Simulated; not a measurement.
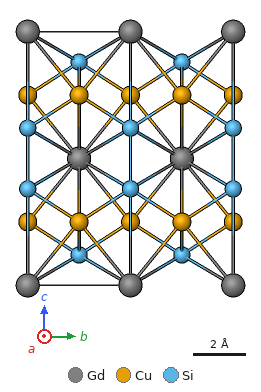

This is the input geometry for a relaxation of a crystal of GdCu$_{2}$Si$_{2}$ (built on the ThCr2Si2 type). A ball-and-stick model of the conventional cell (2 times the calculation's cell), repeated 1 × 2 × 1 with one cell outlined, seen along the a axis. Lengths and directions refer to the drawn axes.

All numbers below come from DFT PBE+U, scalar-relativistic, plane waves, PAW.

Input
```yaml
crystal:
  lattice:
    - [-2.0111220109, 2.0111220109, 4.9641381697]
    - [2.0111220109, -2.0111220109, 4.9641381697]
    - [2.0111220109, 2.0111220109, -4.9641381697]
  atoms:
    - { symbol: Gd, position: [0.0, 0.0, 0.0], spin: 7.77 }
    - { symbol: Cu, position: [0.75, 0.25, 0.5] }
    - { symbol: Cu, position: [0.25, 0.75, 0.5] }
    - { symbol: Si, position: [0.3802339426, 0.3802339426, 0.0] }
    - { symbol: Si, position: [0.6197660574, 0.6197660574, 0.0] }
basis:
  ecutwfc: 420
  ecutrho_ratio: 4
kpoints:
  mp_grid: { grid: [8, 8, 8] }
hamiltonian:
  xc: pbe
  hubbard: { sites: [{ species: Gd, l: f, u_eff: 6.0 }] }
scf:
  occupations: { method: gaussian, width: 0.05 }
  lower_state_search: "off"
output:
  forces: true
  stress: true
  eigenvalues: true
  populations: true
magnetization:
  spin_polarized: true
relax:
  f_tol: 0.01
  max_steps: 40
  cell: { stress_tol: 0.1, fix: [volume] }
checkpoint:
  read: start.run
  write: ck
  compress: false
  write_wavefunctions: false
  write_every: 100000
```

Run as
```bash
dft run input.yaml --threads 4 --pin off --max-ram 8192MiB --backend cpu --events-out ev --progress --plain --runs-dir out
```

> What does the optimiser find from here?

The largest moves relative to the cell, 0.009 Å, are those of Si4 and Si5. Si5 goes along −c. Cu and Gd stay in place. The drawn cell changes at constant volume: a = b 4.022 → 4.013 Å (−0.2 %), c 9.928 → 9.974 Å (+0.5 %). Among the contacts that change: Gd1–Si4 3.775 → 3.801 Å, Gd1–Si4 (another image) 3.083 → 3.075 Å, Si4–Si5 2.378 → 2.371 Å, Gd1–Cu2 3.195 → 3.201 Å. The space group stays I4/mmm (No. 139). Over 2 accepted moves (3 points after the start) the energy falls by 0.3 meV per atom. The largest force component goes from 0.11 to 0.0019 eV/Å. The pressure goes from 0.09 to 0.04 GPa. The SCF was repeated once at an unchanged geometry on a basis and grid sized afresh for the cell, which shifted the energy by less than 0.05 meV per atom at most. Cost: 20 s on 4 threads of Intel(R) Xeon(R) Platinum 8488C (Sapphire Rapids) (shared host), peak memory 0.9 GiB.

The structure at the end:

```xyz
5
Lattice="-2.0065 2.0065 4.9869 2.0065 -2.0065 4.9869 2.0065 2.0065 -4.9869" Properties=species:S:1:pos:R:3 pbc="T T T"
Gd    0.0000    0.0000    0.0000
Cu    0.0000    2.0065    2.4934
Cu    2.0065    0.0000    2.4934
Si    0.0000    0.0000    3.8014
Si    0.0000    0.0000    6.1723
```
